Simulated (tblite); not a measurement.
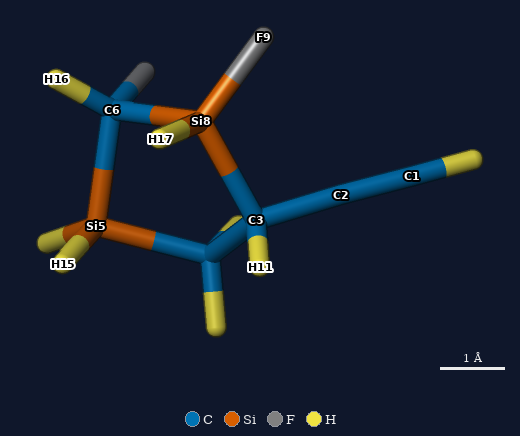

*The input geometry (stick view, seen at a tilt; atoms are numbered from 1 in the order of the input).*

Bond lengths as drawn: C–C 1.22 to 1.51 Å, C–F 1.37 Å, C–H 1.04 to 1.14 Å, C–Si 1.87 to 1.89 Å, F–Si 1.66 Å and H–Si 1.45 to 1.49 Å.

## C₅H₈F₂Si₂: geometry relaxation

- system: C₅H₈F₂Si₂
- method: GFN2-xTB geometry optimisation, gas phase (tblite 0.8.0)

It belongs to a series of runs on one base structure; here: C replaced by Si.

### The program's output
```
step      E/eV     max force
  0    -752.44053    2.507
  1    -752.53582    6.172
  2    -752.66333    2.525
  3    -752.74661    0.880
  4    -752.78771    0.502
  5    -752.84387    0.783
  6    -752.85990    0.366
  7    -752.87176    0.285
  8    -752.88179    0.432
  9    -752.89289    0.447
 10    -752.90090    0.306
 11    -752.90725    0.206
 12    -752.91227    0.271
 13    -752.91640    0.265
 14    -752.91999    0.146
 15    -752.92295    0.168
 16    -752.92555    0.168
 17    -752.92814    0.185
 18    -752.93051    0.133
 19    -752.93232    0.118
 20    -752.93360    0.106
 21    -752.93473    0.096
 22    -752.93609    0.113
 23    -752.93805    0.156
 24    -752.94077    0.159
 25    -752.94396    0.180
 26    -752.94687    0.123
 27    -752.94915    0.112
 28    -752.95128    0.116
 29    -752.95375    0.144
 30    -752.95626    0.141
 31    -752.95825    0.093
 32    -752.95974    0.092
 33    -752.96098    0.105
 34    -752.96239    0.130
 35    -752.96421    0.132
 36    -752.96612    0.105
 37    -752.96787    0.097
 38    -752.96957    0.103
 39    -752.97146    0.112
 40    -752.97369    0.109
 41    -752.97599    0.106
 42    -752.97788    0.080
 43    -752.97955    0.089
 44    -752.98144    0.101
 45    -752.98332    0.088
 46    -752.98472    0.090
 47    -752.98541    0.079
 48    -752.98637    0.079
 49    -752.98718    0.077
 50    -752.98931    0.091
 51    -752.99086    0.122
 52    -752.99291    0.124
 53    -752.99405    0.119
 54    -752.99473    0.112
 55    -752.99564    0.062
 56    -752.99616    0.053
 57    -752.99691    0.063
 58    -752.99775    0.082
 59    -752.99907    0.092
 60    -753.00029    0.078
 61    -753.00156    0.097
 62    -753.00253    0.128
 63    -753.00389    0.165
 64    -753.00602    0.172
 65    -753.00850    0.131
 66    -753.00998    0.229
 67    -753.01285    0.145
 68    -753.01522    0.096
 69    -753.01804    0.124
 70    -753.02114    0.172
 71    -753.02452    0.176
 72    -753.02525    0.335
 73    -753.02984    0.253
 74    -753.03235    0.259
 75    -753.03741    0.216
 76    -753.04203    0.231
 77    -753.04586    0.120
 78    -753.04843    0.150
 79    -753.05036    0.224
 80    -753.05191    0.092
 81    -753.05426    0.171
 82    -753.05686    0.119
 83    -753.05939    0.144
 84    -753.06101    0.129
 85    -753.06194    0.074
 86    -753.06289    0.073
 87    -753.06370    0.078
 88    -753.06439    0.088
 89    -753.06484    0.054
 90    -753.06514    0.050
 91    -753.06551    0.063
 92    -753.06591    0.069
 93    -753.06618    0.037
 94    -753.06634    0.038
 95    -753.06651    0.036
 96    -753.06675    0.051
 97    -753.06702    0.057
 98    -753.06726    0.045
 99    -753.06747    0.046
100    -753.06770    0.043
101    -753.06795    0.043
102    -753.06818    0.048
103    -753.06836    0.030
104    -753.06847    0.021
105    -753.06853    0.019
106    -753.06857    0.022
107    -753.06860    0.019
108    -753.06863    0.019
109    -753.06867    0.021
110    -753.06871    0.017
111    -753.06874    0.013
112    -753.06876    0.010
113    -753.06878    0.014
114    -753.06880    0.017
115    -753.06882    0.012
116    -753.06884    0.009
```

### Trajectory as extended XYZ (Å, eV, eV/Å), 6 of the 117 frames kept, from step=0 to step=116
```
17
Properties=species:S:1:pos:R:3:forces:R:3 step=0 energy=-752.44053
C     3.2144    0.2129   -0.3049   -2.2900  -0.4720   0.9040
C     2.0993   -0.0028    0.1284    1.7930  -0.0460  -0.0230
C     0.7809   -0.3008    0.6939    1.4820   0.2440  -0.3170
C     0.0937   -1.3069   -0.1957    0.0570  -1.7220  -0.0560
Si   -1.7409   -0.9164   -0.1783   -0.6550  -0.8540  -0.5820
C    -1.6018    0.9175   -0.5922    0.2100   0.1030   1.0560
F    -1.1093    1.0844   -1.8636   -0.5650   0.2890  -0.7150
Si   -0.1856    1.2934    0.6030   -0.0720   2.1200   0.8570
F     0.7168    2.6063    0.1388   -0.7160  -0.9960   0.4200
H     4.1586    0.4043   -0.6845    0.4280   0.1280  -0.2540
H     0.8732   -0.6780    1.7156    0.1470   0.0950  -0.0640
H     0.5195   -1.1750   -1.2063   -0.2720  -0.4820   0.3150
H     0.2613   -2.3690    0.1768    0.1680   1.1280  -0.7000
H    -2.4882   -1.6625   -1.1903   -0.0390   0.0210   0.0770
H    -2.2440   -1.0462    1.1801   -0.2140  -0.0430   0.1660
H    -2.5150    1.4743   -0.3542    0.2440   0.1900  -0.8130
H    -0.8400    1.4766    1.9235    0.2930   0.2980  -0.2700
17
Properties=species:S:1:pos:R:3:forces:R:3 step=23 energy=-752.93805
C     3.2411    0.1790   -0.2978    0.0100  -0.0100   0.0110
C     2.1567   -0.0396    0.1608    0.0500   0.0470   0.0200
C     0.8172   -0.2605    0.6573    0.0330  -0.0790  -0.0380
C     0.0996   -1.3397   -0.1950   -0.0620   0.0000   0.0020
Si   -1.7754   -1.0040   -0.2222   -0.0400   0.0350  -0.0080
C    -1.6027    0.8953   -0.5138   -0.0960  -0.1230  -0.0070
F    -1.2178    1.0879   -1.8452   -0.0410   0.0450   0.0410
Si   -0.1912    1.3808    0.6757    0.0260  -0.0560  -0.0130
F     0.6794    2.6514    0.2119   -0.0020  -0.0150  -0.0640
H     4.2010    0.3646   -0.6784   -0.0200  -0.0280   0.0000
H     0.9021   -0.6337    1.6841   -0.0180   0.0260  -0.0010
H     0.4696   -1.2770   -1.2236   -0.0040   0.0300   0.0560
H     0.3585   -2.3384    0.1579    0.0310   0.0310   0.0270
H    -2.5188   -1.6945   -1.2775    0.0870   0.0710   0.0410
H    -2.4047   -1.1768    1.0985    0.0370  -0.0260  -0.0830
H    -2.5255    1.4616   -0.3896    0.0070   0.0470  -0.0040
H    -0.6961    1.7559    1.9871    0.0010   0.0030   0.0200
17
Properties=species:S:1:pos:R:3:forces:R:3 step=46 energy=-752.98472
C     3.2755    0.0581   -0.2332    0.0260   0.0040   0.0360
C     2.1881   -0.0539    0.2550   -0.0380  -0.0090  -0.0140
C     0.8218   -0.2194    0.6977   -0.0350   0.0310  -0.0140
C     0.1415   -1.3150   -0.1594   -0.0280  -0.0260  -0.0260
Si   -1.7357   -1.0393   -0.3158   -0.0770   0.0450   0.0130
C    -1.7150    0.8814   -0.3713    0.0090   0.0580   0.0330
F    -1.5919    1.2739   -1.7088   -0.0170   0.0140   0.0160
Si   -0.1636    1.4309    0.6074   -0.0320   0.0520   0.0100
F     0.6072    2.5981   -0.1893    0.0260  -0.0730   0.0300
H     4.2441    0.1617   -0.6195    0.0340   0.0110   0.0120
H     0.8384   -0.5469    1.7433    0.0030  -0.0060  -0.0200
H     0.5695   -1.2609   -1.1632    0.0100  -0.0300  -0.0330
H     0.3925   -2.3032    0.2264    0.0420   0.0040   0.0020
H    -2.3082   -1.5547   -1.5571    0.0240  -0.0390   0.0420
H    -2.4837   -1.4504    0.8802    0.0400  -0.0180  -0.0230
H    -2.6352    1.3524   -0.0209    0.0010  -0.0120  -0.0040
H    -0.4522    1.9991    1.9186    0.0130  -0.0060  -0.0610
17
Properties=species:S:1:pos:R:3:forces:R:3 step=70 energy=-753.02114
C     3.3700   -0.0032    0.0124   -0.1490  -0.0280   0.0660
C     2.2157   -0.0888    0.3243    0.1270   0.1020   0.0560
C     0.8107   -0.1914    0.6523   -0.0640  -0.0720  -0.0550
C     0.1600   -1.2872   -0.2263   -0.0420  -0.0310  -0.0550
Si   -1.7213   -1.0364   -0.4184    0.0120  -0.0680   0.0090
C    -1.8399    0.8742   -0.1908    0.1310   0.0700  -0.0050
F    -2.1933    1.4878   -1.3955    0.0500  -0.0050   0.0330
Si   -0.1187    1.4774    0.4322    0.0050   0.0140  -0.0140
F     0.6383    2.3644   -0.6784   -0.0780  -0.0350  -0.0120
H     4.3868    0.0597   -0.2373   -0.0180   0.0030  -0.0170
H     0.7399   -0.5005    1.7018   -0.0320   0.0430  -0.0120
H     0.6226   -1.2402   -1.2160   -0.0140  -0.0110   0.0050
H     0.3971   -2.2751    0.1731    0.0470   0.0390  -0.0230
H    -2.2053   -1.4545   -1.7320   -0.0110   0.0370   0.0360
H    -2.4659   -1.6677    0.6783   -0.0040  -0.0140   0.0040
H    -2.6348    1.1585    0.5033    0.0080  -0.0140   0.0100
H    -0.1688    2.3350    1.6072    0.0330  -0.0300  -0.0250
17
Properties=species:S:1:pos:R:3:forces:R:3 step=93 energy=-753.06618
C     3.3969   -0.0195    0.3347   -0.0130  -0.0120   0.0040
C     2.2110   -0.1104    0.4732    0.0120   0.0170  -0.0310
C     0.7751   -0.1844    0.5942   -0.0020  -0.0160   0.0180
C     0.1770   -1.2530   -0.3478    0.0100  -0.0030   0.0070
Si   -1.7159   -1.0314   -0.4583    0.0040   0.0010   0.0070
C    -1.8576    0.8459   -0.0021   -0.0060   0.0180   0.0190
F    -2.5467    1.5559   -0.9853   -0.0080   0.0050  -0.0050
Si   -0.0680    1.4940    0.2214    0.0190  -0.0080   0.0080
F     0.4572    2.0467   -1.1967   -0.0020  -0.0100   0.0000
H     4.4376    0.0505    0.2290    0.0110  -0.0140  -0.0040
H     0.5477   -0.4673    1.6286   -0.0160   0.0000   0.0130
H     0.6219   -1.1276   -1.3377   -0.0010   0.0060   0.0080
H     0.4607   -2.2503   -0.0079    0.0190   0.0130  -0.0130
H    -2.2502   -1.2675   -1.7953   -0.0030   0.0020  -0.0010
H    -2.4052   -1.8267    0.5663   -0.0070   0.0090  -0.0040
H    -2.4476    0.9951    0.9078    0.0180  -0.0230  -0.0180
H     0.1989    2.5622    1.1658   -0.0320   0.0160  -0.0080
17
Properties=species:S:1:pos:R:3:forces:R:3 step=116 energy=-753.06884
C     3.3972   -0.0552    0.3431    0.0000  -0.0010   0.0040
C     2.2098   -0.1051    0.4885   -0.0060  -0.0040  -0.0010
C     0.7730   -0.1693    0.6078    0.0030   0.0000   0.0010
C     0.1873   -1.2356   -0.3456    0.0010  -0.0020   0.0050
Si   -1.7066   -1.0285   -0.4680   -0.0020  -0.0050  -0.0030
C    -1.8609    0.8408    0.0134    0.0010   0.0020  -0.0070
F    -2.5822    1.5579   -0.9411   -0.0030   0.0020   0.0050
Si   -0.0740    1.5023    0.2123    0.0080   0.0020   0.0030
F     0.4493    2.0095   -1.2239   -0.0070   0.0020   0.0050
H     4.4389   -0.0120    0.2319    0.0060  -0.0010  -0.0010
H     0.5358   -0.4530    1.6401    0.0020   0.0060  -0.0060
H     0.6356   -1.0921   -1.3316   -0.0070  -0.0040   0.0010
H     0.4844   -2.2325   -0.0175    0.0030   0.0040   0.0010
H    -2.2254   -1.2489   -1.8138   -0.0020   0.0010  -0.0030
H    -2.4090   -1.8381    0.5359    0.0040  -0.0010   0.0000
H    -2.4302    0.9643    0.9395    0.0010   0.0000  -0.0020
H     0.1699    2.6077    1.1193   -0.0020  -0.0040  -0.0030
```

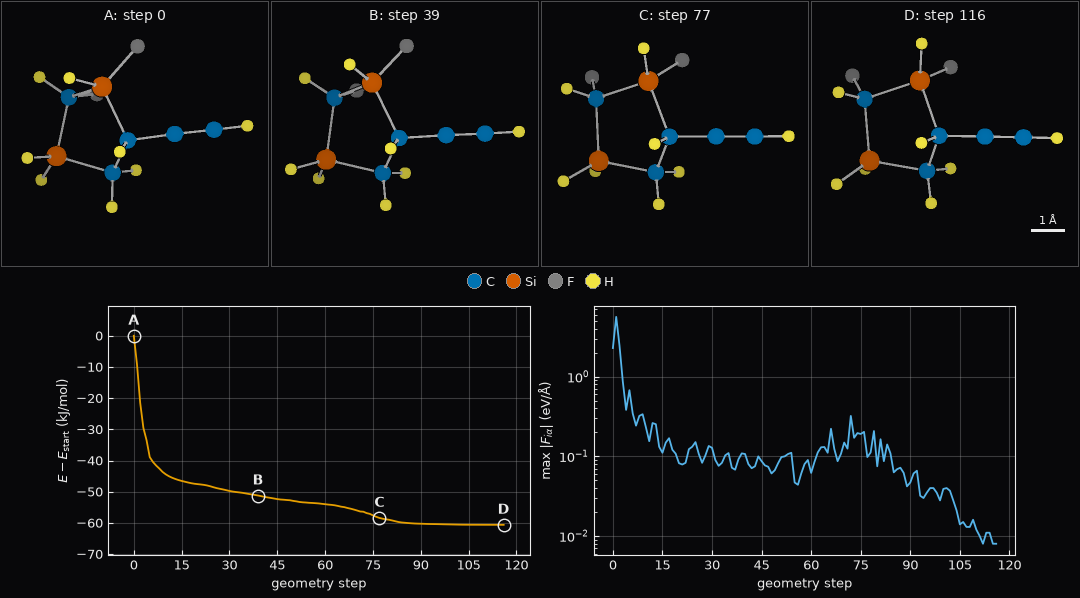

*Frames of the relaxation (ball-and-stick view, seen at a tilt) above the curves, on which the letters mark them (steps are counted from 0).*

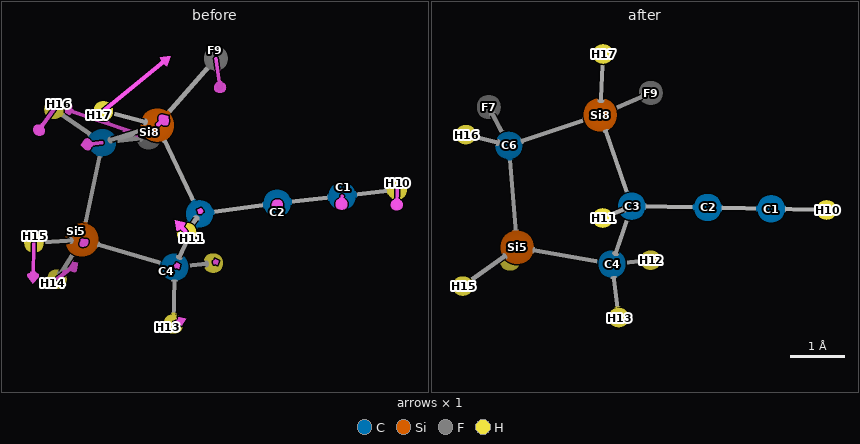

*Before (left) and after (right) the relaxation, at one scale (ball-and-stick view, seen at a tilt). The pink arrows give the displacements, at true length.*

After 116 geometry steps the energy has fallen by 60.6 kJ/mol. The largest force component goes from 2.3 to 0.008 eV/Å. The atom that moves furthest after the best rigid fit is F7 (1.82 Å). Largest moves by element: F 1.82 Å, H 1.75 Å, C 0.68 Å, Si 0.48 Å. Distances before and after: Si5–C6 1.885 → 1.936 Å, Si8–F9 1.659 → 1.611 Å, C3–Si8 1.867 → 1.915 Å, C4–H13 1.138 → 1.091 Å. Among the angles that change: C6–Si8–H17 104.9° → 119.0°, F7–C6–H16 116.0° → 104.6°, C3–Si8–H17 106.9° → 117.5°. (Atoms are counted from 1 in the order of the input.)

This output came from the following input.

### Input
```
{"job": {"kind": "relax", "xc": "GFN2-xTB", "basis": "xTB"}, "charge": 0, "multiplicity": 1}
C      3.214400     0.212900    -0.304900
C      2.099300    -0.002800     0.128400
C      0.780900    -0.300800     0.693900
C      0.093700    -1.306900    -0.195700
Si    -1.740900    -0.916400    -0.178300
C     -1.601800     0.917500    -0.592200
F     -1.109300     1.084400    -1.863600
Si    -0.185600     1.293400     0.603000
F      0.716800     2.606300     0.138800
H      4.158600     0.404300    -0.684500
H      0.873200    -0.678000     1.715600
H      0.519500    -1.175000    -1.206300
H      0.261300    -2.369000     0.176800
H     -2.488200    -1.662500    -1.190300
H     -2.244000    -1.046200     1.180100
H     -2.515000     1.474300    -0.354200
H     -0.840000     1.476600     1.923500
```

The first line tells a small driver script what to run in tblite; the rest is the geometry in Å.

Command:
```bash
OMP_NUM_THREADS=1 python <driver script> task.json out
```

### Summary

| quantity | value |
| --- | --- |
| outcome | converged |
| total energy | −753.0688 eV |
| hardware | 1 CPU thread, shared host |
| wall time | 1.1 s |
| peak memory | 0.18 GiB |

Hardware: one thread of Arm Neoverse V1. The machine was shared with other jobs.
